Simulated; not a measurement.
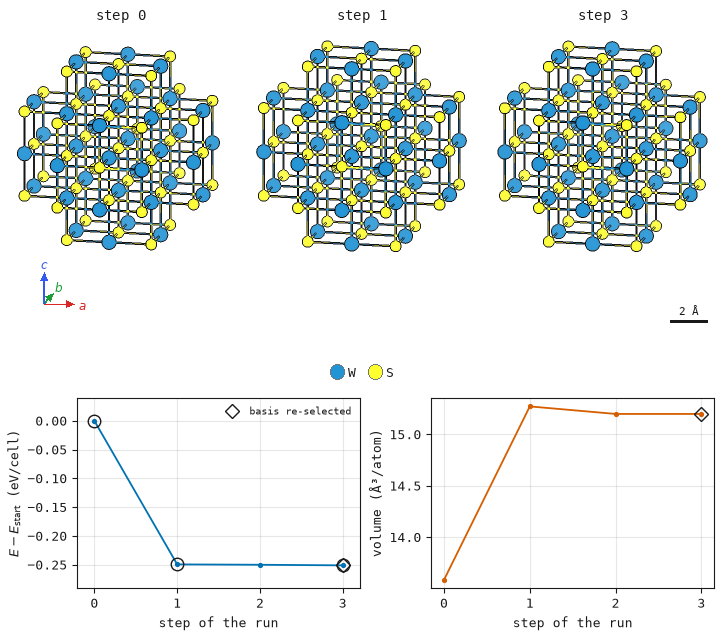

Frames of a relaxation of solid WS (built on the rock salt type) (coarse preliminary run), marked on the history of the run. Style: ball-and-stick. Shown: the conventional cell (4 times the calculation's cell), slightly off an axis. Lengths and directions refer to the drawn axes.

Theory: DFT PBE, scalar-relativistic, plane waves, PAW.

Input file:
```yaml
crystal:
  lattice:
    - [0.0, 2.3861270888, 2.3861270888]
    - [2.3861270888, 0.0, 2.3861270888]
    - [2.3861270888, 2.3861270888, 0.0]
  atoms:
    - { symbol: W, position: [0.0, 0.0, 0.0] }
    - { symbol: S, position: [0.5, 0.5, 0.5] }
basis:
  ecutwfc: 420
kpoints:
  mp_grid: { grid: [8, 8, 8] }
hamiltonian:
  xc: pbe
scf:
  occupations: { method: gaussian, width: 0.1 }
output:
  forces: true
  stress: true
  eigenvalues: true
relax:
  adjacent_minimum: "off"
  f_tol: 0.05
  max_steps: 80
  cell: { stress_tol: 0.5 }
```

Command:
```bash
dft run input.yaml --threads 1 --pin off --max-ram 2560MiB --backend cpu --events-out ev --progress --plain --runs-dir out
```

**Describe the path.**

After 2 accepted moves (3 points after the start) the energy has fallen by 0.251 eV per cell of the calculation. All forces vanish by symmetry, so only the cell relaxes. The pressure goes from 27.96 to −0.20 GPa. The SCF was repeated once at an unchanged geometry on a basis and grid sized afresh for the cell, which shifted the energy by 1.0 meV per cell of the calculation at most. No atom moves by more than 0.005 Å relative to the cell. The drawn cell changes as follows: a = b = c 4.772 → 4.954 Å (+3.8 %); the volume changes by +11.9 %. Among the contacts that change: W1–S2 2.386 → 2.477 Å. The space group stays Fm-3m (No. 225). Energy changes below include the shifts from bases selected anew. From step 0 to 1: volume +12.4 %, energy −0.249 eV per cell of the calculation. From step 1 to 3: volume −0.5 %, energy −1.7 meV per cell of the calculation.

| step | E − E(0), meV/atom | pressure, GPa | volume, Å³/atom | note |
| --- | --- | --- | --- | --- |
| 0 | 0.00 | 27.96 | 13.586 |  |
| 1 | -124.65 | -1.13 | 15.273 |  |
| 2 | -124.98 | -0.21 | 15.200 |  |
| 3 | -125.48 | -0.20 | 15.200 | same geometry, new basis |

A run of the PBE cell relaxation behind this (2 atoms in its input) needed 2.1 s of wall time on one thread of Intel Xeon 6975P-C (Granite Rapids), with a peak memory of 0.36 GiB. The host was shared, and the program was a development build.
